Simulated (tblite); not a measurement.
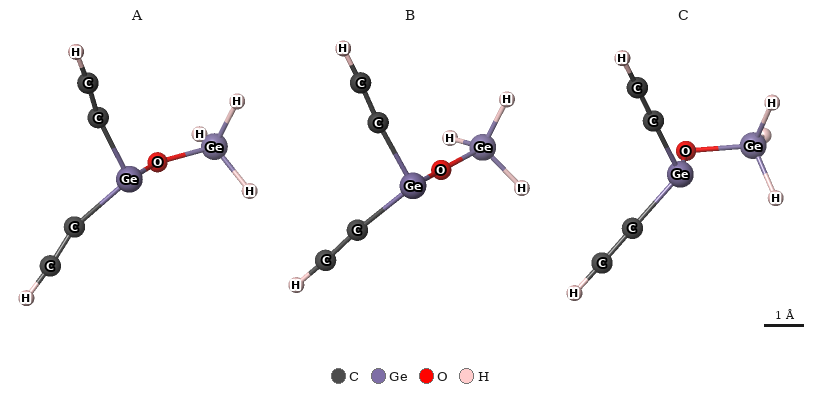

3 geometries from one relaxation of C4H5Ge2O (multiplicity 2), in shuffled order. Style: ball-and-stick. Shown from a free direction.

All numbers below come from GFN2-xTB geometry optimisation, gas phase (tblite). 

### Order the frames from highest to lowest energy.

C, A, B. They are steps 0, 21, 76, at +0.562 eV, +0.107 eV relative to the last. The atom that moves furthest after the best rigid fit is the O atom (1.27 Å). Largest moves by element: O 1.27 Å, H 1.11 Å, Ge 0.87 Å, C 0.26 Å. Some distances before and after: Ge–O 1.796 → 1.721 Å, Ge–H 1.570 → 1.503 Å, C–Ge 1.901 → 1.963 Å, Ge–H 1.546 → 1.503 Å. Bond angles that change, for instance: Ge–O–Ge 105.3° → 162.3°, C–Ge–O 109.8° → 100.6°, O–Ge–H 110.4° → 104.3°. Among other motions, groups turn about Ge–O by about 35°, Ge–O by about 30°. Over 76 geometry steps the energy falls by 0.562 eV. Cost: 0.38 s on 1 thread of Arm Neoverse V2, with other jobs on the host.
